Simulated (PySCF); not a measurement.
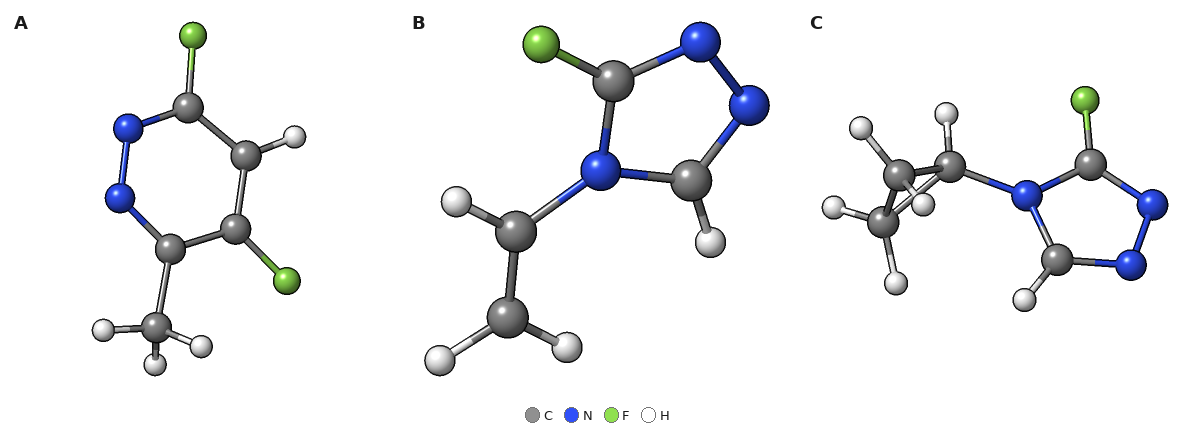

Source: calculation with PySCF.

Which panel belongs to which SMILES?
(1) C=Cn1cnnc1F
(2) Fc1nncn1C1CC1
(3) Cc1nnc(F)cc1F

Answer. A is (3), B is (1), C is (2).

Cost: 3 timed runs behind this (inputs of 12 to 15 atoms) took 82 s to 1.8 min of wall time each, on one thread (processor not recorded).
